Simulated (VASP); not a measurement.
# From one sheet to two: 1T-CdI2 monolayer, part 4 of 6

What are the lattice, gap and band positions of 1T-CdI2 monolayer, and what does a second sheet change?

VASP 6.6.1, plane waves and PAW; the level of theory is named at each step.

So far, least gap on mesh and path (eV): step 4 (potential and states of the slab, optB86b-vdW) 2.35; step 7 (with spin-orbit coupling, optB86b-vdW, spin-orbit coupling) 2.03.

## (8) A rigid stacking

This step: optB86b-vdW; plane waves and PAW (Cd, I) (VASP 6.6.1).

System of this step: bilayer of 1T-CdI2 monolayer. The cell holds 6 atoms: 2 Cd and 4 I. Cell: a = 4.231 Å, b = 4.231 Å, c = 27.078 Å, α = 90.0°, β = 90.0°, γ = 120.0°. upper sheet same orientation, shifted by (0.00, 0.00). Vacuum lies along c.

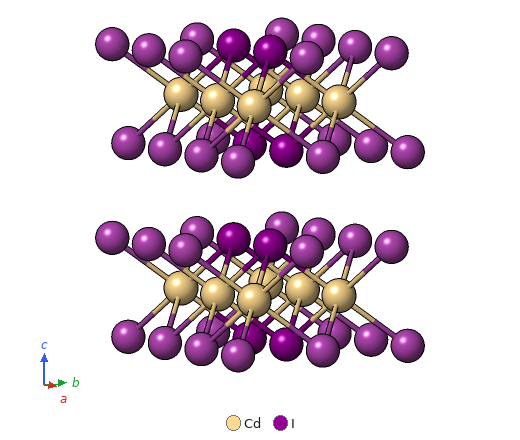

The cell of this step (cadmium orange, iodine purple). 2×1×1 cells are drawn. Some periodic images of atoms are drawn too.

Two rigid sheets are set at a typed distance in several high-symmetry stackings, to find where to start. The upper sheet is shifted or turned in the plane and never flipped over.

INCAR reads:

```
SYSTEM = CdI2
PREC = Normal
ENCUT = 360
EDIFF = 1E-05
NELM = 120
ISMEAR = 0
SIGMA = 0.03
LREAL = .FALSE.
ALGO = Fast
GGA = MK
AGGAC = 0
LUSE_VDW = .TRUE.
PARAM1 = 0.1234
PARAM2 = 1
LASPH = .TRUE.
NBANDS = 32
LORBIT = 11
LWAVE = .FALSE.
LCHARG = .FALSE.
KPAR = 4
IDIPOL = 3
LDIPOL = .TRUE.
DIPOL = 0.5 0.5 0.5
```

POSCAR reads:

```
CdI2
1.0
    4.2308359872      0.0000000000      0.0000000000
   -2.1154179936      3.6640114442      0.0000000000
    0.0000000000      0.0000000000     27.0779493168
Cd I
2 4
Direct
    0.0000000000      0.0000000000      0.3783332000
    0.0000000000      0.0000000000      0.6216668000
    0.3333333300      0.6666666700      0.3139085600
    0.6666666700      0.3333333300      0.4427578500
    0.3333333300      0.6666666700      0.5572421500
    0.6666666700      0.3333333300      0.6860914400
```

KPOINTS reads:

```
Automatic mesh
0
Gamma
9 9 1
0 0 0
```

PAW data sets: Cd and I (PBE family, release 64).

The run is started by

```
> mpirun -np 4 vasp_std
```

The program printed:

```text
[banner, memory and clock lines left out]
running    4 mpi-ranks, on    1 nodes
 distrk:  each k-point on    1 cores,    4 groups
 distr:  one band on    1 cores,    1 groups

 POSCAR found type information on POSCAR CdI
 POSCAR found :  2 types and       6 ions
 [... a notice as in an earlier step ...]

 [... a notice as in an earlier step ...]

 LDA part: xc-table for (Slater+PW92), standard interpolation
 POSCAR, INCAR and KPOINTS ok, starting setup
 FFT: planning ... GRIDC
 FFT: planning ... GRID_SOFT
 FFT: planning ... GRID
 WAVECAR not read
 entering main loop
       N       E                     dE             d eps       ncg     rms          rms(c)
DAV:   1     0.362894741390E+03    0.36289E+03   -0.16120E+04   768   0.945E+02
DAV:   2     0.347697709192E+02   -0.32812E+03   -0.32027E+03  1032   0.239E+02
DAV:   3     0.332806224652E+01   -0.31442E+02   -0.31318E+02   872   0.797E+01
DAV:   4     0.243845339254E+01   -0.88961E+00   -0.88885E+00  1040   0.133E+01
DAV:   5     0.242240853871E+01   -0.16045E-01   -0.16043E-01   984   0.203E+00    0.863E+00
RMM:   6     0.305710367453E+01    0.63470E+00   -0.13592E+00   795   0.524E+00    0.717E+00
RMM:   7     0.308794532487E+01    0.30842E-01   -0.74784E-01   836   0.291E+00    0.188E+00
RMM:   8     0.310101909279E+01    0.13074E-01   -0.50002E-02   856   0.119E+00    0.546E-01
RMM:   9     0.310199431897E+01    0.97523E-03   -0.20443E-02   855   0.486E-01    0.250E-01
RMM:  10     0.310174784259E+01   -0.24648E-03   -0.16536E-03   917   0.225E-01    0.616E-02
RMM:  11     0.310148054066E+01   -0.26730E-03   -0.50211E-04   906   0.117E-01    0.509E-02
RMM:  12     0.310132438387E+01   -0.15616E-03   -0.10675E-04   733   0.446E-02    0.443E-02
RMM:  13     0.310113147143E+01   -0.19291E-03   -0.82402E-05   703   0.365E-02    0.188E-02
RMM:  14     0.310112363823E+01   -0.78332E-05   -0.16127E-05   595   0.163E-02
   1 F= 0.31011236E+01 E0= 0.31011236E+01  d E =-.443154E-12
```

Run time: 43 s. Hardware: 4 MPI ranks of Intel Xeon 6975P-C (Granite Rapids), shared host; peak memory 2.1 GiB.

OUTCAR, selected parts (step 8):

```text
   k-points           NKPTS =     12   k-points in BZ     NKDIM =     12   number of bands    NBANDS=     32

   ENCUT  =  360.0 eV  26.46 Ry    5.14 a.u.   6.55  6.55 41.89*2*pi/ulx,y,z

   NELECT =      52.0000    total number of electrons

 E-fermi :  -1.9553

 k-point     1 :       0.0000    0.0000    0.0000
  band No.  band energies     occupation
    ...
     22      -2.3932      2.00000
     23      -2.2124      2.00000
     24      -2.2124      2.00000
     25      -2.1057      2.00000
     26      -2.1057      2.00000
     27       0.4416      0.00000
     28       1.1262      0.00000
     29       2.3895      0.00000
     30       2.4060      0.00000
     31       3.4450      0.00000
    ...

Total vdW correction in eV:     11.1667404

  Total        0.3076331      0.3076331      0.3046302      0.0000000      0.0000000      0.0000000
  in kB        1.1742076      1.1742076      1.1627458      0.0000000      0.0000000      0.0000000
  external PRESSURE =       1.1703870 kB  Pullay stress =       0.0000000 kB

 POSITION                                       TOTAL-FORCE (eV/Angst)
 -----------------------------------------------------------------------------------
      0.00000      0.00000     10.24449        -0.000000      0.000000     -0.016084
      0.00000      0.00000     16.83346         0.000000      0.000000      0.016084
     -0.00000      2.44267      8.50000        -0.000000      0.000000     -0.008778
      2.11542      1.22134     11.98897         0.000000      0.000000     -0.137852
     -0.00000      2.44267     15.08897         0.000000     -0.000000      0.137852
      2.11542      1.22134     18.57795         0.000000      0.000000      0.008778
 -----------------------------------------------------------------------------------
    total drift:                               -0.000000     -0.000000      0.000000

  FREE ENERGIE OF THE ION-ELECTRON SYSTEM (eV)
  ---------------------------------------------------
  free  energy   TOTEN  =         3.1011236382 eV

  energy  without entropy=        3.1011236382  energy(sigma->0) =        3.10112364

Total vdW correction in eV:     11.1667640

 vacuum level on the upper side and lower side of the slab         3.458         3.458

[... 3 parts as in an earlier step ...]

[... 13 further parts left out ...]
```

Numbers from this step:

| Quantity | Value |
| --- | --- |
| electronic steps | 14 |
| electrons | 52 |
| free energy (TOTEN) | 3.101 eV |
| Fermi energy | -1.955 eV |
| gap on the k-mesh | 2.274 eV |
| least direct gap on the k-mesh | 2.444 eV |

Force by atom:

```csv
atom,x (eV/Å),y (eV/Å),z (eV/Å),size
Cd1,0.000,0.000,-0.016,0.016
Cd2,0.000,0.000,0.016,0.016
I3,0.000,0.000,-0.009,0.009
I4,0.000,0.000,-0.138,0.138
I5,0.000,0.000,0.138,0.138
I6,0.000,0.000,0.009,0.009
```

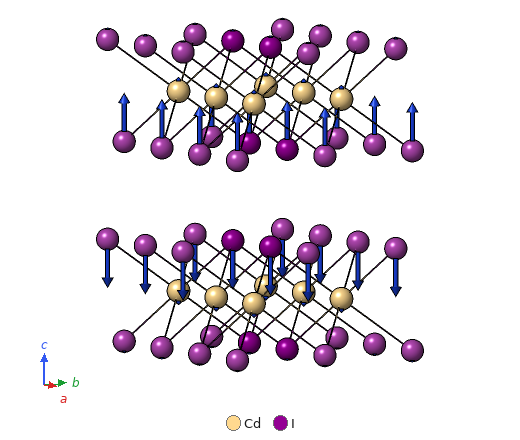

Force as arrows, the longest 0.138 eV/Å. 2×1×1 cells are drawn. Some periodic images of atoms are drawn too.

Energy at zero smearing: 3.10112 eV.

## (9) A rigid stacking

INCAR is that of step 8.

POSCAR reads:

```
CdI2
1.0
    4.2308359872      0.0000000000      0.0000000000
   -2.1154179936      3.6640114442      0.0000000000
    0.0000000000      0.0000000000     27.0779493168
Cd I
2 4
Direct
    0.0000000000      0.0000000000      0.3783332000
    0.3333333300      0.6666666700      0.6216668000
    0.3333333300      0.6666666700      0.3139085600
    0.6666666700      0.3333333300      0.4427578500
    0.6666666700      0.3333333300      0.5572421500
    0.0000000000      1.0000000000      0.6860914400
```

KPOINTS is that of step 8.

The run is started by

```
> mpirun -np 4 vasp_std
```

The program printed:

```text
[... set-up lines as in an earlier step ...]
 entering main loop
       N       E                     dE             d eps       ncg     rms          rms(c)
DAV:   1     0.364513545236E+03    0.36451E+03   -0.16115E+04   768   0.944E+02
DAV:   2     0.359778388154E+02   -0.32854E+03   -0.31948E+03  1032   0.239E+02
DAV:   3     0.401736085422E+01   -0.31960E+02   -0.31847E+02   872   0.804E+01
DAV:   4     0.308809369318E+01   -0.92927E+00   -0.92843E+00  1048   0.134E+01
[...]
RMM:  16     0.373143149305E+01   -0.62270E-04   -0.10955E-05   590   0.115E-02    0.447E-03
RMM:  17     0.373134890922E+01   -0.82584E-04   -0.38559E-05   653   0.173E-02    0.689E-03
RMM:  18     0.373134218543E+01   -0.67238E-05   -0.18406E-06   381   0.501E-03
   1 F= 0.37313422E+01 E0= 0.37313422E+01  d E =-.619194E-12
```

Wall time 59 s (4 MPI ranks); peak memory 2.1 GiB.

Parts of OUTCAR (step 9):

```text
  Total       -0.0319846     -0.0319846      6.5409569      0.0000000     -0.0000000      0.0000000
  in kB       -0.1220822     -0.1220822     24.9662371      0.0000000     -0.0000000      0.0000000
  external PRESSURE =       8.2406909 kB  Pullay stress =       0.0000000 kB

 POSITION                                       TOTAL-FORCE (eV/Angst)
 -----------------------------------------------------------------------------------
      0.00000      0.00000     10.24449        -0.000000      0.000000     -0.175851
     -0.00000      2.44267     16.83346        -0.000000     -0.000000      0.175851
     -0.00000      2.44267      8.50000        -0.000000      0.000000     -0.045588
      2.11542      1.22134     11.98897         0.000000     -0.000000     -1.681508
      2.11542      1.22134     15.08897        -0.000000      0.000000      1.681508
      0.00000      0.00000     18.57795         0.000000     -0.000000      0.045588
 -----------------------------------------------------------------------------------
    total drift:                               -0.000008      0.000004      0.001249

  FREE ENERGIE OF THE ION-ELECTRON SYSTEM (eV)
  ---------------------------------------------------
  free  energy   TOTEN  =         3.7313421854 eV

  energy  without entropy=        3.7313421854  energy(sigma->0) =        3.73134219

[... 2 parts as in an earlier step ...]

[... 1 further part left out ...]
[key lines of the parts left out:]
E-fermi :  -1.5665
```

Energy at zero smearing: 3.73134 eV.

## (10) A rigid stacking

INCAR is that of step 9.

POSCAR reads:

```
CdI2
1.0
    4.2308359872      0.0000000000      0.0000000000
   -2.1154179936      3.6640114442      0.0000000000
    0.0000000000      0.0000000000     27.0779493168
Cd I
2 4
Direct
    0.0000000000      0.0000000000      0.3783332000
    0.6666666700      0.3333333300      0.6216668000
    0.3333333300      0.6666666700      0.3139085600
    0.6666666700      0.3333333300      0.4427578500
    1.0000000000      0.0000000000      0.5572421500
    0.3333333300      0.6666666700      0.6860914400
```

KPOINTS is that of step 9.

The run is started by

```
> mpirun -np 4 vasp_std
```

The program printed:

```text
[... set-up lines as in an earlier step ...]
 entering main loop
       N       E                     dE             d eps       ncg     rms          rms(c)
DAV:   1     0.360513756012E+03    0.36051E+03   -0.16147E+04   768   0.945E+02
DAV:   2     0.339589060815E+02   -0.32655E+03   -0.31951E+03  1048   0.239E+02
DAV:   3     0.330690929609E+01   -0.30652E+02   -0.30544E+02   880   0.786E+01
DAV:   4     0.244375133130E+01   -0.86316E+00   -0.86242E+00  1040   0.129E+01
[...]
RMM:  12     0.311075463480E+01   -0.15429E-03   -0.10512E-04   733   0.438E-02    0.425E-02
RMM:  13     0.311054106183E+01   -0.21357E-03   -0.86100E-05   708   0.369E-02    0.178E-02
RMM:  14     0.311053378986E+01   -0.72720E-05   -0.15729E-05   585   0.160E-02
   1 F= 0.31105338E+01 E0= 0.31105338E+01  d E =-.524867E-17
```

Run time: 41 s. Hardware: 4 MPI ranks; peak memory 2.1 GiB.

Parts of OUTCAR (step 10):

```text
  Total        0.2951843      0.2951843      0.3942285      0.0000000      0.0000000      0.0000000
  in kB        1.1266916      1.1266916      1.5047344      0.0000000      0.0000000      0.0000000
  external PRESSURE =       1.2527059 kB  Pullay stress =       0.0000000 kB

 POSITION                                       TOTAL-FORCE (eV/Angst)
 -----------------------------------------------------------------------------------
      0.00000      0.00000     10.24449        -0.000000      0.000000     -0.017952
      2.11542      1.22134     16.83346         0.000000     -0.000000      0.017952
     -0.00000      2.44267      8.50000        -0.000000      0.000000     -0.007486
      2.11542      1.22134     11.98897        -0.000000     -0.000000     -0.161429
      0.00000      0.00000     15.08897         0.000000      0.000000      0.161429
     -0.00000      2.44267     18.57795         0.000000     -0.000000      0.007486
 -----------------------------------------------------------------------------------
    total drift:                                0.000007     -0.000003      0.001006

  FREE ENERGIE OF THE ION-ELECTRON SYSTEM (eV)
  ---------------------------------------------------
  free  energy   TOTEN  =         3.1105337899 eV

  energy  without entropy=        3.1105337899  energy(sigma->0) =        3.11053379

[... 2 parts as in an earlier step ...]

[... 1 further part left out ...]
[key lines of the parts left out:]
E-fermi :  -1.9222
```

Energy at zero smearing: 3.11053 eV.

## (11) A rigid stacking

INCAR is that of step 10.

POSCAR reads:

```
CdI2
1.0
    4.2308359872      0.0000000000      0.0000000000
   -2.1154179936      3.6640114442      0.0000000000
    0.0000000000      0.0000000000     27.0779493168
Cd I
2 4
Direct
    0.0000000000      0.0000000000      0.3783332000
    0.0000000000      0.0000000000      0.6216668000
    0.3333333300      0.6666666700      0.3139085600
    0.6666666700      0.3333333300      0.4427578500
    0.6666666700      0.3333333300      0.5572421500
    0.3333333300      0.6666666700      0.6860914400
```

KPOINTS is that of step 10.

The run is started by

```
> mpirun -np 4 vasp_std
```

The program printed:

```text
[... set-up lines as in an earlier step ...]
 entering main loop
       N       E                     dE             d eps       ncg     rms          rms(c)
DAV:   1     0.364757881092E+03    0.36476E+03   -0.16116E+04   768   0.945E+02
DAV:   2     0.352774165615E+02   -0.32948E+03   -0.32174E+03  1024   0.239E+02
DAV:   3     0.398061711896E+01   -0.31297E+02   -0.31187E+02   880   0.800E+01
DAV:   4     0.310080670431E+01   -0.87981E+00   -0.87887E+00  1040   0.131E+01
[...]
RMM:  17     0.375017565040E+01   -0.48197E-04   -0.21027E-05   572   0.118E-02    0.548E-03
RMM:  18     0.375016428278E+01   -0.11368E-04   -0.34994E-06   441   0.613E-03    0.244E-03
RMM:  19     0.375015473642E+01   -0.95464E-05   -0.39236E-06   390   0.563E-03
   1 F= 0.37501547E+01 E0= 0.37501547E+01  d E =-.176293E-18
```

The job ended after 57 s (4 MPI ranks; peak memory 2.1 GiB; 3.7 min of CPU time).

Parts of OUTCAR (step 11):

```text
  Total       -0.0112033     -0.0112033      6.6644956      0.0000000      0.0000000      0.0000000
  in kB       -0.0427621     -0.0427621     25.4377730      0.0000000      0.0000000      0.0000000
  external PRESSURE =       8.4507496 kB  Pullay stress =       0.0000000 kB

 POSITION                                       TOTAL-FORCE (eV/Angst)
 -----------------------------------------------------------------------------------
      0.00000      0.00000     10.24449         0.000000     -0.000000     -0.167327
      0.00000      0.00000     16.83346         0.000000     -0.000000      0.167327
     -0.00000      2.44267      8.50000        -0.000000      0.000000     -0.045437
      2.11542      1.22134     11.98897        -0.000000     -0.000000     -1.747743
      2.11542      1.22134     15.08897         0.000000      0.000000      1.747743
     -0.00000      2.44267     18.57795         0.000000      0.000000      0.045437
 -----------------------------------------------------------------------------------
    total drift:                               -0.000006      0.000004      0.000000

  FREE ENERGIE OF THE ION-ELECTRON SYSTEM (eV)
  ---------------------------------------------------
  free  energy   TOTEN  =         3.7501547364 eV

  energy  without entropy=        3.7501547364  energy(sigma->0) =        3.75015474

[... 2 parts as in an earlier step ...]

[... 1 further part left out ...]
[key lines of the parts left out:]
E-fermi :  -1.5018
```

Energy at zero smearing: 3.75015 eV.

## (12) A rigid stacking

INCAR is that of step 11.

POSCAR reads:

```
CdI2
1.0
    4.2308359872      0.0000000000      0.0000000000
   -2.1154179936      3.6640114442      0.0000000000
    0.0000000000      0.0000000000     27.0779493168
Cd I
2 4
Direct
    0.0000000000      0.0000000000      0.3783332000
    0.3333333300      0.6666666700      0.6216668000
    0.3333333300      0.6666666700      0.3139085600
    0.6666666700      0.3333333300      0.4427578500
    0.0000000000      1.0000000000      0.5572421500
    0.6666666700      0.3333333300      0.6860914400
```

KPOINTS is that of step 11.

The run is started by

```
> mpirun -np 4 vasp_std
```

The program printed:

```text
[... set-up lines as in an earlier step ...]
 entering main loop
       N       E                     dE             d eps       ncg     rms          rms(c)
DAV:   1     0.363461430613E+03    0.36346E+03   -0.16108E+04   768   0.944E+02
DAV:   2     0.350415573421E+02   -0.32842E+03   -0.32012E+03  1016   0.238E+02
DAV:   3     0.332659008728E+01   -0.31715E+02   -0.31601E+02   880   0.801E+01
DAV:   4     0.243857469398E+01   -0.88802E+00   -0.88707E+00  1048   0.132E+01
[...]
RMM:  12     0.310182037065E+01   -0.15155E-03   -0.10430E-04   735   0.437E-02    0.411E-02
RMM:  13     0.310157726700E+01   -0.24310E-03   -0.10445E-04   717   0.418E-02    0.151E-02
RMM:  14     0.310158723882E+01    0.99718E-05   -0.14528E-05   585   0.155E-02
   1 F= 0.31015872E+01 E0= 0.31015872E+01  d E =-.775838E-20
```

Run time: 58 s. Hardware: 4 MPI ranks; peak memory 2.1 GiB.

From OUTCAR (step 12):

```text
  Total        0.2877186      0.2877186      0.3322602     -0.0000000      0.0000000      0.0000000
  in kB        1.0981956      1.0981956      1.2682068     -0.0000000      0.0000000      0.0000000
  external PRESSURE =       1.1548660 kB  Pullay stress =       0.0000000 kB

 POSITION                                       TOTAL-FORCE (eV/Angst)
 -----------------------------------------------------------------------------------
      0.00000      0.00000     10.24449        -0.000000     -0.000000     -0.025288
     -0.00000      2.44267     16.83346        -0.000000      0.000000      0.011489
     -0.00000      2.44267      8.50000         0.000000     -0.000000     -0.006347
      2.11542      1.22134     11.98897        -0.000000      0.000000     -0.133166
      0.00000      0.00000     15.08897         0.000000     -0.000000      0.143805
      2.11542      1.22134     18.57795         0.000000     -0.000000      0.009507
 -----------------------------------------------------------------------------------
    total drift:                                0.000001      0.000002     -0.004688

  FREE ENERGIE OF THE ION-ELECTRON SYSTEM (eV)
  ---------------------------------------------------
  free  energy   TOTEN  =         3.1015872388 eV

  energy  without entropy=        3.1015872388  energy(sigma->0) =        3.10158724

[... 2 parts as in an earlier step ...]

[... 1 further part left out ...]
[key lines of the parts left out:]
E-fermi :  -1.9064
```

Energy at zero smearing: 3.10159 eV.

(Continued in part 5 of 6.)

[Lines on the potential files, build, host, timing and source positions are cut from VASP's logs without a mark.]

[Logs are printed without paths, hosts, clocks, repeated set-up lines and the standing remarks that a program may print on its own settings, such as how far it seeks lower states.]

[Hosts, paths, dates, database ids (printed as entryN), source tags and the programs' standing remarks are cut or masked in the printed files.]

[Runs that stopped without an error message from VASP are left out.]

[In band tables of VASP the shares of atoms and orbitals are scaled to a sum of 1 inside the atoms' spheres.]
